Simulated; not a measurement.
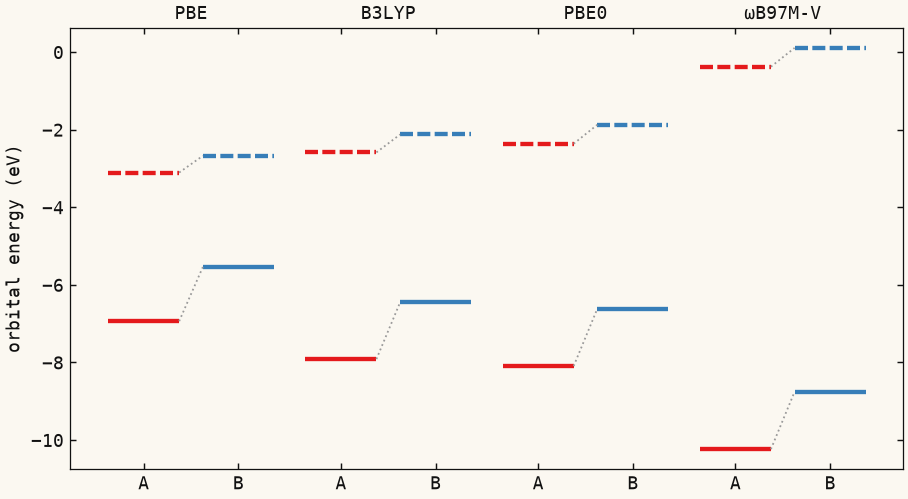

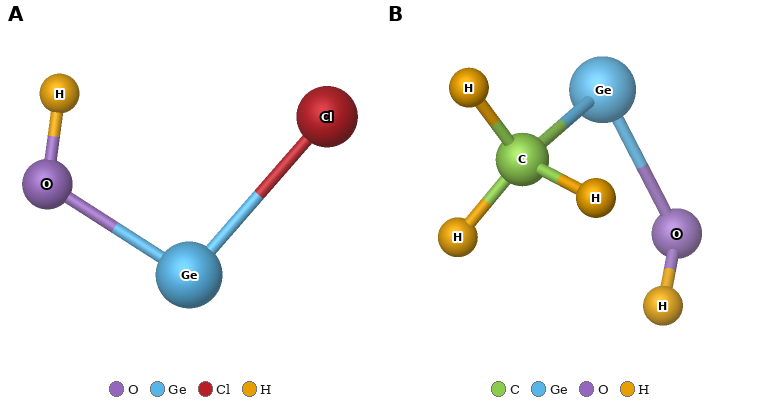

One change: A, GeHOCl (SMILES [OH][Ge][Cl]), becomes B, CH₄GeO (SMILES [CH3][Ge][OH]). Cl on Ge is replaced by CH₃. HOMO (solid) and LUMO (dashed) computed in def2-TZVPP at PBE0-D4/def2-TZVP geometries, both minima by their frequencies, gas phase. Empty levels above zero depend strongly on the basis.

Question: What does the change do to HOMO and LUMO?

Answer: PBE: the HOMO rises by 1.40 eV, the LUMO rises by 0.43 eV, and the separation goes from 3.83 to 2.87 eV. B3LYP: the HOMO rises by 1.46 eV, the LUMO rises by 0.46 eV, and the separation goes from 5.33 to 4.33 eV. PBE0: the HOMO rises by 1.48 eV, the LUMO rises by 0.49 eV, and the separation goes from 5.73 to 4.74 eV. ωB97M-V: the HOMO rises by 1.48 eV, the LUMO rises by 0.49 eV, and the separation goes from 9.86 to 8.86 eV.

Question: Do the functionals agree on the effect?

Answer: They agree on the direction for both levels; the HOMO shift lies between 1.40 and 1.48 eV and the LUMO shift between 0.43 and 0.49 eV, while the separations themselves differ by up to 6.0 eV between functionals.
